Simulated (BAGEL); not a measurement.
**quartet SiNH4 at 4 levels**

Aim: a comparison of 4 runs (UHF/STO-3G, UHF/3-21G, UHF/6-31G*, FCI/STO-3G) of quartet SiNH4. 

The results are computed with BAGEL 1.2.2.

## (1) The system as given

SiNH4 has 6 atoms, charge 0, and is taken as a quartet. As SMILES of the parent species, `N[SiH2]`. The coordinates come from a PBE0-D4/def2-TZVP relaxation. This is one conformer, not always the lowest. That shape belongs to the parent species and isn't relaxed for this state.

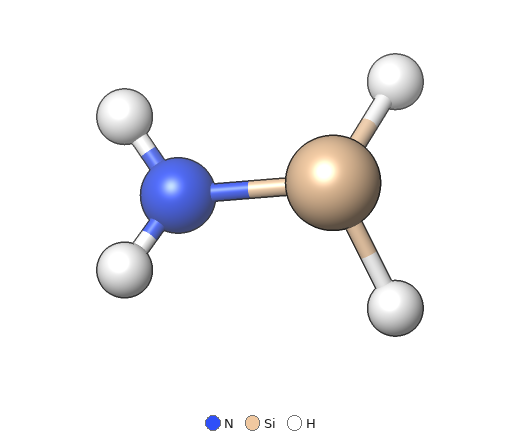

The structure, seen from a chosen angle (nitrogen blue, silicon light orange, hydrogen white).

## (2) A single-point energy at UHF/STO-3G (density fitting with qzvpp-jkfit) (run 1)

Contents of job.json:

```json
{ "bagel": [

{
  "title": "molecule",
  "basis": "sto-3g",
  "df_basis": "qzvpp-jkfit",
  "angstrom": "true",
  "geometry": [
    { "atom": "N", "xyz": [   -0.062300,   -0.863500,    0.020900 ] },
    { "atom": "Si", "xyz": [    0.307400,    0.815300,    0.161600 ] },
    { "atom": "H", "xyz": [    0.565000,   -1.475900,   -0.476400 ] },
    { "atom": "H", "xyz": [   -0.503600,   -1.346500,    0.787600 ] },
    { "atom": "H", "xyz": [    0.657400,    1.307800,   -1.204100 ] },
    { "atom": "H", "xyz": [   -0.921600,    1.498900,    0.664300 ] }
  ]
},
{ "title": "uhf", "charge": 0, "nopen": 3 },
{ "title": "print", "file": "orbitals.molden", "orbitals": "true" }

]}
```

On the command line:

```
$ BAGEL_NUM_THREADS=1 BAGEL job.json > job.out
```

Standard output:

```text
* using 1 threads per process

  ===============================================================
  ===============================================================

  *** Geometry ***

  { "atom" : "N", "xyz" : [     -0.117730,     -1.631779,      0.039495 ] },
  { "atom" : "Si", "xyz" : [      0.580902,      1.540694,      0.305380 ] },
  { "atom" : "H", "xyz" : [      1.067695,     -2.789047,     -0.900266 ] },
  { "atom" : "H", "xyz" : [     -0.951666,     -2.544516,      1.488348 ] },
  { "atom" : "H", "xyz" : [      1.242306,      2.471384,     -2.275419 ] },
  { "atom" : "H", "xyz" : [     -1.741572,      2.832510,      1.255345 ] },

  Number of auxiliary basis functions:      277

  Since a DF basis is specified, we compute 2- and 3-index integrals:
    o Being stored without compression. Storage requirement is 0.001 GB

  Number of basis functions:       18
  Number of electrons      :       25

    * METHOD: MOLECULE                             0.06

  *** Open-shell HF ***

  === Nuclear Repulsion ===
    57.5910712154

      * DIIS with orbital gradients will be used.

  === UHF iteration (sto-3g) ===
      0       -341.21603433          0.01361079           0.01
      1       -341.23783848          0.00537100           0.01
      2       -341.24305566          0.00288374           0.01
[... 14 lines of this table left out ...]
     17       -341.24829419          0.00000001           0.01
    * SCF iteration converged.

    * S^2 (UHF) is 3.7582

    * Permanent dipole moment:
           (   -0.178784,     1.219260,    -0.275795) a.u.

    * METHOD: UHF                                  0.18

    * METHOD: PRINT                                0.00

  ===============================================================
```

Wall time 0.42 s (1 thread of Intel Xeon Platinum 8375C at 2.90GHz (Ice Lake), shared host); peak memory 0.079 GiB.

## (3) The energy at UHF/3-21G (density fitting with qzvpp-jkfit) (run 2)

Contents of calc.json:

```json
{ "bagel" : [

{
  "title" : "molecule",
  "basis" : "3-21g",
  "df_basis" : "qzvpp-jkfit",
  "angstrom" : true,
  "geometry" : [
    { "atom" : "N", "xyz" : [      -0.062300,      -0.863500,       0.020900 ] },
    { "atom" : "Si", "xyz" : [       0.307400,       0.815300,       0.161600 ] },
    { "atom" : "H", "xyz" : [       0.565000,      -1.475900,      -0.476400 ] },
    { "atom" : "H", "xyz" : [      -0.503600,      -1.346500,       0.787600 ] },
    { "atom" : "H", "xyz" : [       0.657400,       1.307800,      -1.204100 ] },
    { "atom" : "H", "xyz" : [      -0.921600,       1.498900,       0.664300 ] }
  ]
},

{
  "title" : "uhf",
  "nopen" : 3
},

{
  "title" : "print",
  "file" : "orbitals.molden",
  "orbitals" : true
}

]}
```

On the command line:

```
$ BAGEL_NUM_THREADS=1 BAGEL calc.json > calc.out
```

Standard output:

```text
* using 1 threads per process

  ===============================================================
  ===============================================================

  *** Geometry ***

  { "atom" : "N", "xyz" : [     -0.117730,     -1.631779,      0.039495 ] },
  { "atom" : "Si", "xyz" : [      0.580902,      1.540694,      0.305380 ] },
  { "atom" : "H", "xyz" : [      1.067695,     -2.789047,     -0.900266 ] },
  { "atom" : "H", "xyz" : [     -0.951666,     -2.544516,      1.488348 ] },
  { "atom" : "H", "xyz" : [      1.242306,      2.471384,     -2.275419 ] },
  { "atom" : "H", "xyz" : [     -1.741572,      2.832510,      1.255345 ] },

  Number of auxiliary basis functions:      277

  Since a DF basis is specified, we compute 2- and 3-index integrals:
    o Being stored without compression. Storage requirement is 0.002 GB

  Number of basis functions:       30
  Number of electrons      :       25

    * METHOD: MOLECULE                             0.06

  *** Open-shell HF ***

  === Nuclear Repulsion ===
    57.5910712154

      * DIIS with orbital gradients will be used.

  === UHF iteration (3-21g) ===
      0       -343.32096853          0.07671086           0.01
      1       -343.42122599          0.05832324           0.01
      2       -343.46823825          0.03900026           0.01
[... 36 lines of this table left out ...]
     39       -343.50692802          0.00000001           0.01
    * SCF iteration converged.

    * S^2 (UHF) is 3.7737

    * Permanent dipole moment:
           (    0.309688,     0.426274,     0.211050) a.u.

    * METHOD: UHF                                  0.45

    * METHOD: PRINT                                0.00

  ===============================================================
```

Run time: 0.69 s. Hardware: 1 thread of Intel Xeon Platinum 8375C at 2.90GHz (Ice Lake), shared host; peak memory 0.079 GiB.

Run 3 isn't shown in full; the table further down has it.

## (4) The energy at FCI/STO-3G (density fitting with qzvpp-jkfit) (run 4)

job.json: that of step 2 with these lines changed.

```diff
@@ -6,3 +6,3 @@
   "df_basis": "qzvpp-jkfit",
-  "angstrom": "true",
+  "angstrom": true,
   "geometry": [
@@ -16,4 +16,12 @@
 },
-{ "title": "uhf", "charge": 0, "nopen": 3 },
-{ "title": "print", "file": "orbitals.molden", "orbitals": "true" }
+{
+  "title": "hf",
+  "charge": 1
+},
+{
+  "title": "fci",
+  "nstate": 1,
+  "ncore": 6,
+  "nspin": 3
+}
```

On the command line:

```
$ BAGEL_NUM_THREADS=1 BAGEL job.json > job.out
```

Standard output:

```text
* using 1 threads per process

  ===============================================================
  ===============================================================

  *** Geometry ***

[... 30 lines left out ...]
    * SCF iteration converged.
[... 1 line left out ...]
    * Permanent dipole moment:
[... 41 lines left out ...]
     * ci vector, state   0, <S^2> = 3.7500
       22222aaa....    -0.8925372805
       22222aa..a..     0.2862588509
       22222aa...a.     0.1357500185
       2a222a2a....     0.0970525480
       222a2aa2....     0.0825171268
       2222aaaab...    -0.0702160903
       2222.aaa.2..    -0.0546900578
       22.22aaa...2    -0.0546006909
       2222.aaa2...    -0.0505465969

    * METHOD: FCI                                 22.51

  ===============================================================
```

Wall time 23 s (1 thread of Intel Xeon Platinum 8375C at 2.90GHz (Ice Lake), shared host); peak memory 0.64 GiB.

## (5) Overview of the runs

```tsv
run	level	start charge	start multiplicity	number of roots	energy (Eh)	dipole moment (D)	⟨S²⟩	wall time
1	UHF/STO-3G (density fitting with qzvpp-jkfit)	–	–	–	-341.248294	3.21	3.758	0.42 s
2	UHF/3-21G (density fitting with qzvpp-jkfit)	–	–	–	-343.506928	1.44	3.774	0.69 s
3	UHF/6-31G* (density fitting with qzvpp-jkfit, spherical functions)	–	–	–	-345.436770	4.20	3.764	0.71 s
4	FCI/STO-3G (density fitting with qzvpp-jkfit)	1	1	1	-341.338703	–	–	23 s
```

## (6) Results

| quantity | value |
| --- | --- |
| run 4: total energy | -341.33870 Eh |

In words: Against full CI in this basis: UHF +90.4 mEh. Among the runs that give it from their own density at one geometry, the dipole moment runs from 1.44 D (UHF/3-21G) to 4.20 D (UHF/6-31G*). In runs 1, 4 the basis is minimal, so dipoles, gaps and forces are rough. All runs together took 25 s, the longest 23 s.
